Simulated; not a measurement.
# HfGe3W2: what a guessed cell relaxes into, part 3 of 3

The task: take a trial cell of HfGe3W2 to zero force and stress.

DFT PBE, scalar-relativistic, plane waves, PAW. The steps go on from the part before.

## 4. Final relaxation

The end of the coarse run is made exact in the group found at a tolerance of 0.06 Å and reduced to its primitive cell.

input.yaml

```yaml
crystal:
  lattice:
    - [4.7406279952, 0.0, 0.0]
    - [0.0, 4.7406279952, 0.0]
    - [0.0, 0.0, 7.8510066016]
  atoms:
    - { symbol: Hf, position: [0.5, 0.5, 0.5] }
    - { symbol: Ge, position: [0.0, 0.0, 0.0] }
    - { symbol: Ge, position: [0.5, 0.5, 0.8329701661] }
    - { symbol: Ge, position: [0.5, 0.5, 0.1670298339] }
    - { symbol: W, position: [0.0, 0.5, 0.0] }
    - { symbol: W, position: [0.5, 0.0, 0.0] }
basis:
  ecutwfc: 420
kpoints:
  mp_grid: { grid: [8, 8, 6] }
hamiltonian:
  xc: pbe
scf:
  occupations: { method: gaussian, width: 0.1 }
output:
  forces: true
  stress: true
  eigenvalues: true
  write_density: true
  write_potential: true
  elf: true
  volumetric_format: npy
relax:
  adjacent_minimum: "off"
  f_tol: 0.01
  max_steps: 80
  cell: { stress_tol: 0.05 }
```

On the command line:

```bash
$ dft run input.yaml --threads 1 --pin off --max-ram 2560MiB --backend cpu --events-out ev --progress --plain --runs-dir out
```

Standard output:

```text
Warning: RAYON_NUM_THREADS=1 ignored (pool sized by the plan → 1); use --threads N
Engine: dft, aarch64-unknown-linux-gnu
Pseudopotentials: kind: paw
Pseudopotential: Hf, paw, valence charge 26, recommended cutoff 420 eV (normal), Hf.paw
Pseudopotential: Ge, paw, valence charge 14, recommended cutoff 420 eV (normal), Ge.paw
Pseudopotential: W, paw, valence charge 14, recommended cutoff 420 eV (normal), W.paw
Functional definition: PBE
  parameter kappa = 0.804
  parameter beta = 0.06672455060314922
  exchange = pbe_x(kappa = kappa, mu = beta*pi^2/3)
  correlation = pbe_c(beta = beta)
Crystal: 6 atoms, lattice volume = 176.440 Å³
Basis set: ecut = 420 eV, 3443 PW (Γ), exchange–correlation on 64×64×108 points (8 copies of the dense FFT grid, shifted against one another)
Bands: 58, of which v1, the nominal top of the filled ones, is band 48 counted from 1 (47 counted from 0)
Symmetry: 16 space group operations
Space group: P4/mmm (ITA 123), of the structure as read, at distance tolerance 5.6e-5 Å
k-points: 60 of 384
Non-local potential: Hf, projectors of the file, l = 0: 3, l = 1: 2, l = 2: 2, l = 3: 3
Non-local potential: Ge, projectors of the file, l = 0: 2, l = 1: 2, l = 2: 3, l = 3: 1
Non-local potential: W, projectors of the file, l = 0: 3, l = 1: 2, l = 2: 2, l = 3: 1
PAW form: soft (Blöchl's): semilocal exchange-correlation on the pseudo side does not see the compensation charge
PAW one-centre angular grid: Hf, 590 points (default); XC on 64 Gauss nodes
PAW one-centre angular grid: Ge, 590 points (default); XC on 64 Gauss nodes
PAW one-centre angular grid: W, 590 points (default); XC on 64 Gauss nodes
Initial density: superposition of atomic densities (neutral atoms: chi_scale 0, normalization atom), corrected by the library's trained network
Initial wavefunctions: pseudopotential atomic-orbital guess
Functional: x = pbe(κ = 0.804, μ = 0.2195149727645171), c = pbe(β = 0.06672455060314922)
SCF iter   1: F=—  HF=-49367.448638 eV  |F-HF|=—  |Δ(HF+E_count)|=         —  Δρ=7.20e-3  dr2=2.87e-1  ethr=1.77e-3  ⟨swp⟩=6.0  Hψ=12888  notcnv=0
preconditioner: auto → LDOS  [metal: Δε(μ)=0.005 eV  Ē_g=15.513 eV  σ=0.100 eV  W_gap=0.03  n_scr=46 (ndim 8)  ℏωp=23.7 eV  f_vac=0.195  D(μ)=7.34/eV (n_scr^D=58)  β→1.0]
SCF iter   2: F=—  HF=-49367.425654 eV  |F-HF|=—  |Δ(HF+E_count)|=   2.30e-2  Δρ=2.29e-3  dr2=7.15e-3  ethr=2.99e-4  ⟨swp⟩=1.8  Hψ=4272  notcnv=0  defer=46
SCF iter   3: F=—  HF=-49367.426998 eV  |F-HF|=—  |Δ(HF+E_count)|=   1.34e-3  Δρ=9.07e-4  dr2=2.82e-3  ethr=7.45e-6  ⟨swp⟩=2.0  Hψ=6255  notcnv=0  defer=46
SCF iter   4: F=—  HF=-49367.426743 eV  |F-HF|=—  |Δ(HF+E_count)|=   2.54e-4  Δρ=4.69e-4  dr2=6.66e-4  ethr=2.93e-6  ⟨swp⟩=2.0  Hψ=6131  notcnv=0  defer=46
SCF iter   5: F=—  HF=-49367.426497 eV  |F-HF|=—  |Δ(HF+E_count)|=   2.46e-4  Δρ=1.77e-4  dr2=6.85e-5  ethr=6.94e-7  ⟨swp⟩=2.0  Hψ=6106  notcnv=0  defer=46
SCF iter   6: F=—  HF=-49367.426609 eV  |F-HF|=—  |Δ(HF+E_count)|=   1.12e-4  Δρ=5.76e-5  dr2=1.37e-5  ethr=7.13e-8  ⟨swp⟩=2.0  Hψ=5148  notcnv=0  defer=46
SCF iter   7: F=—  HF=-49367.426610 eV  |F-HF|=—  |Δ(HF+E_count)|=   8.93e-7  Δρ=2.05e-5  dr2=1.69e-6  ethr=1.42e-8  ⟨swp⟩=2.0  Hψ=5120  notcnv=0  defer=46
SCF iter   8: F=—  HF=-49367.426610 eV  |F-HF|=—  |Δ(HF+E_count)|=   1.81e-7  Δρ=6.67e-6  dr2=1.11e-7  ethr=1.76e-9  ⟨swp⟩=2.0  Hψ=5204  notcnv=0  defer=46
SCF iter   9: F=-49367.426610 eV  HF=-49367.426610 eV  |F-HF|=1.14e-8  |Δ(HF+E_count)|=   1.44e-8  Δρ=2.94e-6  dr2=2.10e-8  ethr=1.04e-10  ⟨swp⟩=14.9  Hψ=24578  notcnv=0
SCF 1 converged in 9 iterations: F = -49367.426610 eV  dr2 = 2.10e-8
relax step   1: F+E_penalty+E_count = -49367.42661030 eV  Δ(F+E_penalty+E_count) = +0.000e0 eV  max|allowed force component| = 1.089e-1 eV/Å  Δτ_max = 0.0000 Å  P = +0.029 GPa  Ω = 176.440 Å³  (9 SCF iters, dr2 threshold 1.00e-7 eV, accepted)
Crystal: 6 atoms, lattice volume = 176.714 Å³
Initial density: handed on by an earlier stage of this run
Initial wavefunctions: those handed on with the density
iter 1 solved again at ethr=6.01e-6 eV; its pass at ethr=3.10e-3 eV (dr2=5.77e-3 eV) is discarded
SCF iter   1: F=—  HF=-49367.431491 eV  |F-HF|=—  |Δ(HF+E_count)|=         —  Δρ=1.02e-3  dr2=5.64e-3  ethr=6.01e-6  ⟨swp⟩=2.7  Hψ=14916  notcnv=0
preconditioner: auto → LDOS  [metal: Δε(μ)=0.011 eV  Ē_g=15.585 eV  σ=0.100 eV  W_gap=0.06  n_scr=46 (ndim 8)  ℏωp=23.7 eV  f_vac=0.178  D(μ)=8.31/eV (n_scr^D=66)  β→1.0]
SCF iter   2: F=—  HF=-49367.431118 eV  |F-HF|=—  |Δ(HF+E_count)|=   3.72e-4  Δρ=3.31e-4  dr2=3.53e-4  ethr=5.88e-6  ⟨swp⟩=1.1  Hψ=3483  notcnv=0
SCF iter   3: F=—  HF=-49367.431202 eV  |F-HF|=—  |Δ(HF+E_count)|=   8.41e-5  Δρ=1.44e-4  dr2=4.08e-5  ethr=3.68e-7  ⟨swp⟩=2.1  Hψ=6349  notcnv=0
SCF iter   4: F=—  HF=-49367.431190 eV  |F-HF|=—  |Δ(HF+E_count)|=   1.20e-5  Δρ=2.92e-5  dr2=1.38e-6  ethr=4.25e-8  ⟨swp⟩=2.0  Hψ=5347  notcnv=0
SCF iter   5: F=—  HF=-49367.431190 eV  |F-HF|=—  |Δ(HF+E_count)|=   1.82e-8  Δρ=1.86e-5  dr2=1.60e-6  ethr=6.25e-10  ⟨swp⟩=11.3  Hψ=30367  notcnv=0
SCF iter   6: F=-49367.431190 eV  HF=-49367.431190 eV  |F-HF|=1.17e-7  |Δ(HF+E_count)|=   1.98e-7  Δρ=5.97e-6  dr2=1.51e-7  ethr=6.25e-10  ⟨swp⟩=7.8  Hψ=24714  notcnv=0
SCF 2 converged in 6 iterations: F = -49367.431190 eV  dr2 = 1.51e-7
relax step   2: F+E_penalty+E_count = -49367.43119008 eV  Δ(F+E_penalty+E_count) = -4.580e-3 eV  max|allowed force component| = 1.087e-2 eV/Å  Δτ_max = 0.0086 Å  P = +0.072 GPa  Ω = 176.714 Å³  energy of the carried Pulay correction = -4.893e-5 eV  (6 SCF iters, dr2 threshold 6.00e-7 eV, accepted)
Crystal: 6 atoms, lattice volume = 177.311 Å³
Basis set: ecut = 420 eV, 3467 PW (Γ), exchange–correlation on 64×64×108 points (8 copies of the dense FFT grid, shifted against one another)
iter 1 solved again at ethr=1.84e-6 eV; its pass at ethr=3.10e-3 eV (dr2=1.76e-3 eV) is discarded
SCF iter   1: F=—  HF=-49367.431367 eV  |F-HF|=—  |Δ(HF+E_count)|=         —  Δρ=5.39e-4  dr2=1.76e-3  ethr=1.84e-6  ⟨swp⟩=3.0  Hψ=14715  notcnv=0
preconditioner: auto → LDOS  [metal: Δε(μ)=0.007 eV  Ē_g=15.574 eV  σ=0.100 eV  W_gap=0.04  n_scr=46 (ndim 8)  ℏωp=23.7 eV  f_vac=0.178  D(μ)=8.31/eV (n_scr^D=66)  β→1.0]
SCF iter   2: F=—  HF=-49367.431212 eV  |F-HF|=—  |Δ(HF+E_count)|=   1.55e-4  Δρ=2.51e-4  dr2=3.24e-4  ethr=1.83e-6  ⟨swp⟩=2.0  Hψ=4684  notcnv=0
SCF iter   3: F=—  HF=-49367.431180 eV  |F-HF|=—  |Δ(HF+E_count)|=   3.18e-5  Δρ=7.90e-5  dr2=2.40e-5  ethr=3.38e-7  ⟨swp⟩=2.0  Hψ=5481  notcnv=0
SCF iter   4: F=—  HF=-49367.431271 eV  |F-HF|=—  |Δ(HF+E_count)|=   9.01e-5  Δρ=2.66e-5  dr2=2.53e-6  ethr=2.50e-8  ⟨swp⟩=2.0  Hψ=5354  notcnv=0
SCF iter   5: F=—  HF=-49367.431270 eV  |F-HF|=—  |Δ(HF+E_count)|=   1.97e-7  Δρ=1.13e-5  dr2=2.72e-7  ethr=2.64e-9  ⟨swp⟩=2.0  Hψ=5371  notcnv=0
SCF iter   6: F=-49367.431270 eV  HF=-49367.431270 eV  |F-HF|=7.85e-9  |Δ(HF+E_count)|=   9.76e-9  Δρ=3.42e-6  dr2=1.71e-8  ethr=1.38e-10  ⟨swp⟩=9.8  Hψ=23744  notcnv=0
SCF 3 converged in 6 iterations: F = -49367.431270 eV  dr2 = 1.71e-8
relax step   3: F+E_penalty+E_count = -49367.43127041 eV  Δ(F+E_penalty+E_count) = -8.033e-5 eV  max|allowed force component| = 4.459e-2 eV/Å  Δτ_max = 0.0006 Å  P = -0.072 GPa  Ω = 177.311 Å³  energy of the carried Pulay correction = -1.552e-4 eV  (6 SCF iters, dr2 threshold 1.32e-7 eV, accepted)
[... 11 lines left out ...]
relax step   4: F+E_penalty+E_count = -49367.43150428 eV  Δ(F+E_penalty+E_count) = -2.339e-4 eV  max|allowed force component| = 6.899e-3 eV/Å  Δτ_max = 0.0027 Å  P = -0.011 GPa  Ω = 177.078 Å³  energy of the carried Pulay correction = -1.137e-4 eV  (6 SCF iters, dr2 threshold 1.24e-7 eV, accepted)
Initial wavefunctions: pseudopotential atomic-orbital guess (no wavefunctions were taken with the density)
iter 1 solved again at ethr=7.21e-8 eV; its pass at ethr=3.10e-3 eV (dr2=6.92e-5 eV) is discarded
SCF iter   1: F=—  HF=-49367.424757 eV  |F-HF|=—  |Δ(HF+E_count)|=         —  Δρ=2.80e-4  dr2=2.28e-5  ethr=7.21e-8  ⟨swp⟩=4.0  Hψ=22305  notcnv=0
preconditioner: auto → LDOS  [metal: Δε(μ)=0.004 eV  Ē_g=15.577 eV  σ=0.100 eV  W_gap=0.02  n_scr=46 (ndim 8)  ℏωp=23.7 eV  f_vac=0.179  D(μ)=8.37/eV (n_scr^D=66)  β→1.0]
SCF iter   2: F=—  HF=-49367.431635 eV  |F-HF|=—  |Δ(HF+E_count)|=   6.88e-3  Δρ=4.18e-5  dr2=2.18e-5  ethr=2.37e-8  ⟨swp⟩=3.0  Hψ=4909  notcnv=0
SCF iter   3: F=—  HF=-49367.431602 eV  |F-HF|=—  |Δ(HF+E_count)|=   3.33e-5  Δρ=2.49e-5  dr2=3.68e-6  ethr=2.27e-8  ⟨swp⟩=2.0  Hψ=3927  notcnv=0
SCF iter   4: F=—  HF=-49367.431632 eV  |F-HF|=—  |Δ(HF+E_count)|=   3.04e-5  Δρ=8.67e-6  dr2=3.43e-7  ethr=3.83e-9  ⟨swp⟩=2.0  Hψ=4016  notcnv=0
SCF iter   5: F=—  HF=-49367.431634 eV  |F-HF|=—  |Δ(HF+E_count)|=   1.47e-6  Δρ=4.87e-6  dr2=6.43e-8  ethr=3.57e-10  ⟨swp⟩=2.3  Hψ=6306  notcnv=0
SCF iter   6: F=—  HF=-49367.431634 eV  |F-HF|=—  |Δ(HF+E_count)|=   2.58e-8  Δρ=2.67e-6  dr2=3.46e-8  ethr=6.70e-11  ⟨swp⟩=2.0  Hψ=6266  notcnv=0
SCF iter   7: F=—  HF=-49367.431634 eV  |F-HF|=—  |Δ(HF+E_count)|=   7.32e-9  Δρ=9.22e-7  dr2=5.28e-9  ethr=3.61e-11  ⟨swp⟩=2.0  Hψ=5827  notcnv=0
SCF iter   8: F=—  HF=-49367.431634 eV  |F-HF|=—  |Δ(HF+E_count)|=   3.11e-9  Δρ=3.57e-7  dr2=4.17e-10  ethr=5.50e-12  ⟨swp⟩=2.0  Hψ=4237  notcnv=0
SCF iter   9: F=-49367.431634 eV  HF=-49367.431634 eV  |F-HF|=1.67e-10  |Δ(HF+E_count)|=   1.14e-9  Δρ=1.11e-7  dr2=4.32e-11  ethr=1.00e-12  ⟨swp⟩=6.0  Hψ=17674  notcnv=0
SCF 5 converged in 9 iterations: F = -49367.431634 eV  dr2 = 4.32e-11
relax step   5: F+E_penalty+E_count = -49367.43163378 eV  Δ(F+E_penalty+E_count) = -1.295e-4 eV  max|allowed force component| = 6.850e-3 eV/Å  Δτ_max = 0.0000 Å  P = -0.011 GPa  Ω = 177.078 Å³  stress off target by 1.55e-2 GPa  SCF on the basis re-selected at this cell (its energy is not comparable with the rows above)  (9 SCF iters)
basis re-selected at this cell: Δ(F+E_penalty+E_count) = -1.295e-4 eV, ΔP = +0.000 GPa vs the last step (what re-selecting the basis moved, of the pressure what is left beyond the Pulay correction that the steps carried, after the strain that the cell walked since its last selection, with what the two solves' SCF thresholds leave and, on support functions, any second-order correction that the steps lacked; it is no measure of the basis error at this ecutwfc). This SCF's stress stands 1.55e-2 GPa from its target on what of the cell is left free (relax.cell.stress_tol is 5.00e-2 GPa) and its largest allowed force component is 6.85e-3 eV/Å (relax.f_tol is 1.00e-2 eV/Å): within both
SCF converged after 9 iterations
Free energy (F): -49367.431634 eV
Harris-Foulkes:  -49367.431634 eV  (|F-HF|=1.67e-10)
Internal energy: -49367.389778 eV  (E = F + TS)
E sigma→0 (E₀):  -49367.410706 eV
Entropy (-TS):   -0.041856 eV (-6.976 meV/atom)
Fermi energy:    8.563326 eV
--- Per-component energies (eV) ---
  E_band       = -1280.525348
  E_kinetic    = 1650.989275
  E_local      = -20018.183035  (includes V_loc(G=0)·N_el)
  E_nonlocal   = 15.531454
  E_hartree    = 8881.013261
  E_xc         = -1053.452174
  E_vxc        = -927.770523  (∫ρ·V_xc dr)
  E_paw        = -30110.837510  (= ΣΔE_a)
  E_vpaw       = 236.880428  (= ΣTr[D̂ρ^β])
  E_aug_tail   = 0.000873  (compensation charges beyond the density's cutoff)
  E_ewald      = -8732.451921
  E_smearing   = -0.041856  (= −TS)
  E_closure    = -0.000000  (closes the sum)
  Σ components = -49367.431634   (vs F -49367.431634, Δ=0.00e0)
--- Forces (eV/Å), atoms counted from 1 ---
  atom   1  Hf    -0.00000000    -0.00000000    -0.00000000
  atom   2  Ge    -0.00000000     0.00000000     0.00000000
  atom   3  Ge    -0.00000000     0.00000000     0.00685036
  atom   4  Ge     0.00000000     0.00000000    -0.00685036
  atom   5  W     -0.00000000     0.00000000     0.00000000
  atom   6  W     -0.00000000    -0.00000000    -0.00000000
  max |Σ_I F_I| component: 6.73e-29 eV/Å
--- Stress (GPa, compression-positive) ---
       -0.015464      -0.000000      -0.000000
       -0.000000      -0.015464      -0.000000
       -0.000000      -0.000000      -0.002929
  P = ⅓ Tr σ = -0.0113 GPa (-0.113 kbar)
--- Band table (eV; the first three rows and the last of 60) ---
  k-point 0: bands = ["-65.4417", "-65.4332", "-55.2881", "-29.9222", "-29.9222", "-29.6534", "-29.6441", "-29.6441", "-29.6282", "-23.9876", "-23.9876", "-23.6012", "-15.8826", "-15.8325", "-15.7806", "-15.7806", "-15.7598", "-15.6805", "-15.6138", "-15.6138", "-15.5915", "-15.5790", "-15.5707", "-15.5707", "-15.5662", "-15.5606", "-15.5386", "-5.4101", "-5.4101", "-5.2789", "-5.2577", "-5.1449", "-5.1449", "-5.1044", "-2.8759", "-0.8498", "1.3594", "3.7226", "5.6769", "5.6769", "5.7060", "6.2453", "6.2453", "7.2913", "8.1316", "8.3218", "8.3734", "8.6398", "8.6398", "8.8853", "9.2438", "9.4024", "9.4024", "9.6760", "10.2677", "10.2677", "10.9010", "10.9171"]
  k-point 1: bands = ["-65.4417", "-65.4332", "-55.2881", "-29.9222", "-29.9222", "-29.6534", "-29.6441", "-29.6441", "-29.6282", "-23.9876", "-23.9876", "-23.6012", "-15.8826", "-15.8325", "-15.7806", "-15.7806", "-15.7598", "-15.6773", "-15.6140", "-15.6140", "-15.5915", "-15.5790", "-15.5705", "-15.5705", "-15.5662", "-15.5606", "-15.5417", "-5.4101", "-5.4101", "-5.2789", "-5.2577", "-5.1449", "-5.1449", "-5.1045", "-2.8643", "-0.8357", "1.1765", "4.0432", "5.6968", "5.6968", "5.7061", "6.2208", "6.2208", "7.2193", "8.1323", "8.1814", "8.5398", "8.6493", "8.6493", "8.8571", "9.1891", "9.2764", "9.2764", "9.6748", "10.4857", "10.4857", "10.6199", "10.9010"]
  k-point 2: bands = ["-65.4417", "-65.4332", "-55.2881", "-29.9222", "-29.9222", "-29.6534", "-29.6441", "-29.6441", "-29.6282", "-23.9876", "-23.9876", "-23.6012", "-15.8826", "-15.8325", "-15.7806", "-15.7806", "-15.7598", "-15.6705", "-15.6144", "-15.6144", "-15.5915", "-15.5790", "-15.5701", "-15.5701", "-15.5662", "-15.5606", "-15.5485", "-5.4101", "-5.4101", "-5.2789", "-5.2577", "-5.1449", "-5.1449", "-5.1048", "-2.8406", "-0.8031", "0.8748", "4.7061", "5.7064", "5.7433", "5.7433", "6.1649", "6.1649", "7.0171", "7.7924", "8.3224", "8.6745", "8.6745", "8.7399", "8.8812", "9.0948", "9.0948", "9.1017", "9.6725", "10.0015", "10.8956", "10.8956", "10.9010"]
  k-point 59: bands = ["-65.4372", "-65.4372", "-55.2880", "-30.0080", "-29.8519", "-29.7376", "-29.6407", "-29.6407", "-29.5862", "-23.9902", "-23.9902", "-23.6008", "-15.7930", "-15.7765", "-15.7737", "-15.7737", "-15.7435", "-15.6659", "-15.6250", "-15.6250", "-15.5855", "-15.5811", "-15.5679", "-15.5679", "-15.5665", "-15.5613", "-15.5537", "-5.4103", "-5.4103", "-5.2791", "-5.2573", "-5.1452", "-5.1452", "-5.1043", "-0.6025", "0.5169", "0.5228", "2.3677", "2.3677", "5.1112", "5.4034", "5.4034", "6.7188", "6.8460", "7.5672", "7.5672", "7.6910", "7.6910", "8.8103", "9.0777", "9.2984", "9.5226", "9.5226", "9.5290", "9.8966", "10.6300", "10.6300", "11.7265"]
--- Relaxed structure (4 steps of the walk, 4 accepted, 1 SCFs on fresh bases) ---
  F+E_penalty+E_count = -49367.43163378 eV   max|allowed force component| = 6.850e-3 eV/Å   (the final SCF, on the basis selected at the relaxed cell)
  cell:  # Å, volume = 177.0778 Å³
    - [4.7276723114728565, -7.630481512815024e-35, 0.0]
    - [-7.630481512815024e-35, 4.7276723114728565, 0.0]
    - [0.0, 0.0, 7.922630760130305]
  atoms:
    - { symbol: Hf, position: [0.5, 0.5, 0.5000000000000001] }
    - { symbol: Ge, position: [-2.229589282653219e-37, 4.948902995323873e-38, -4.60324060978605e-20] }
    - { symbol: Ge, position: [0.5, 0.5, 0.8315949373196388] }
    - { symbol: Ge, position: [0.5, 0.5, 0.1684050626803615] }
    - { symbol: W, position: [-2.0312198932790715e-37, 0.5, -4.60324060978605e-20] }
    - { symbol: W, position: [0.5, 9.815152078407339e-39, -4.60324060978605e-20] }
```

It took 3.8 min on 1 thread of Arm Neoverse V1, shared host; peak memory 0.71 GiB.

Relaxation path:

| step | E - E(step 1) (eV/cell) | largest force component (eV/Å) | pressure (GPa) | volume (Å³) |
| --- | --- | --- | --- | --- |
| 1 | 0.0000 | 0.1089 | 0.03 | 176.44 |
| 2 | -0.0046 | 0.0109 | 0.07 | 176.71 |
| 3 | -0.0047 | 0.0446 | -0.07 | 177.31 |
| 4 | -0.0049 | 0.0069 | -0.01 | 177.08 |
| 5 | -0.0050 | 0.0069 | -0.01 | 177.08 |

Step 1 is the start. Step 5 repeats the geometry before it on a plane-wave basis chosen anew for that cell, so its energy need not be comparable with the rows above.

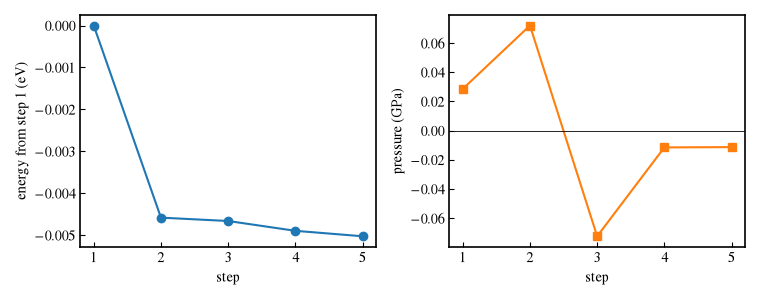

Energy and pressure along the relaxation.

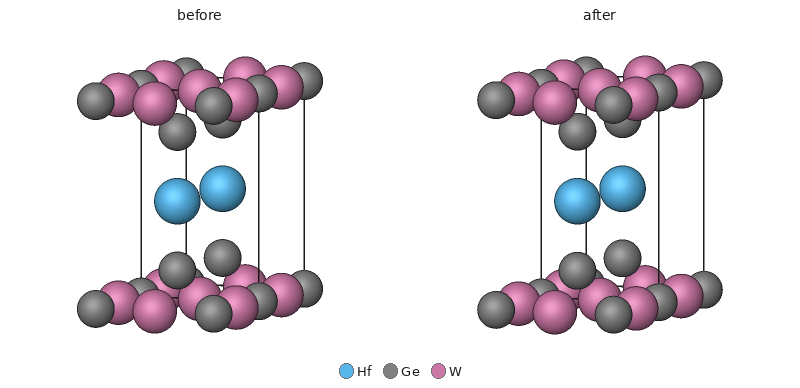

The structure before (left) and after (right) the relaxation, drawn at the same scale. The change is too small to see at this scale.

|  | before | after | change |
| --- | --- | --- | --- |
| a (Å) | 4.741 | 4.728 | -0.3 % |
| b (Å) | 4.741 | 4.728 | -0.3 % |
| c (Å) | 7.851 | 7.923 | +0.9 % |
| volume (Å³/atom) | 29.41 | 29.51 | +0.4 % |
| shortest distance (Å) | 2.370 | 2.364 | -0.3 % |
| space group (0.01 Å) | P4/mmm | P4/mmm | same |

The run keeps the 16 symmetry operations of the start, so it could not have lowered the symmetry.

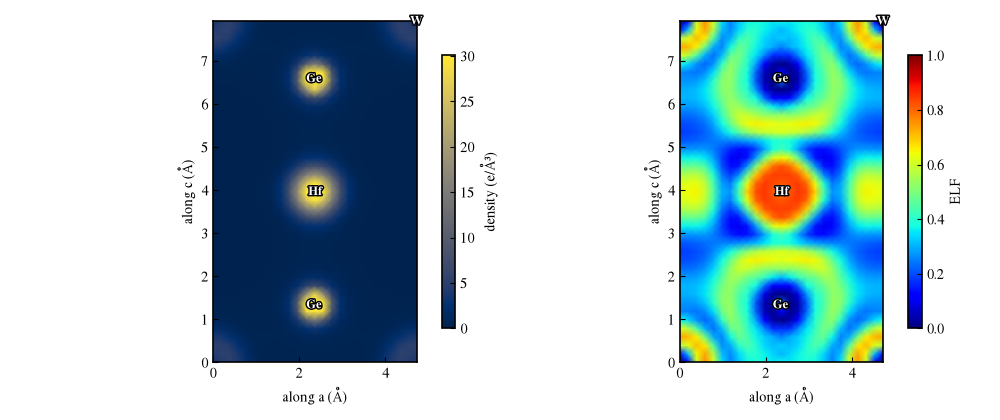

Density (left) and ELF (right) in a lattice plane of the grid's cell (edges 4.73 and 7.92 Å, at 0.500 of the third edge), which holds Hf and Ge and W. Only atoms in the plane are labelled; the density scale stops at 30.08 e/Å³. Both are smooth fields of the valence electrons: close to the nuclei they are not physical.

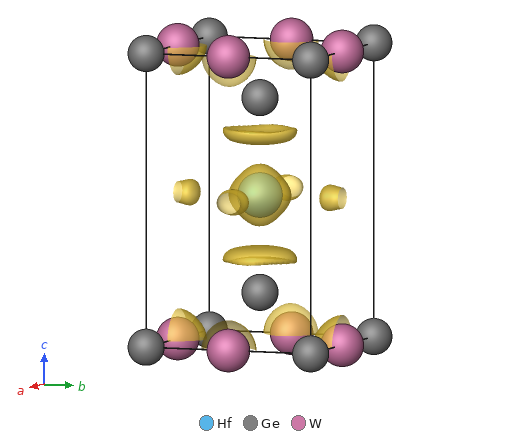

Surface of ELF = 0.59, drawn in one cell.

Maxima of ELF outside the ion cores: 0.66 beside Ge, off the lines to its neighbours, 1.2 Å from Ge; 0.65 between the atoms, 2.0 Å from Hf; 0.54 on the Ge–W line, 1.2 Å from Ge.

## 5. Outcome

The summary covers parts 1 to 3. Changes of volume or cell count from the first structure of part 1.

```
                              quantity                                                                      value
symmetry at the end (tolerance 0.05 Å)                                               space group P4/mmm (No. 123)
                     conventional cell  a = 4.728 Å, b = 4.728 Å, c = 7.923 Å, α = 90.00°, β = 90.00°, γ = 90.00°
                                volume                                                              29.51 Å³/atom
              energy over the elements                                                              +1.42 eV/atom
                       gap on the mesh                                                               none (metal)
```

**Reading.** The space group P4/mmm (No. 123) is kept, and the volume per atom grows by 41.8 % from the first guess. With a positive formation energy it can't be a ground state. No finished test with a distortion of lower symmetry is shown, so the end may be a saddle point. Spin-orbit coupling is left out for Hf, W. Where forces pass 15 eV/Å atoms stand far too close, the PAW spheres overlap strongly and those numbers are rough.
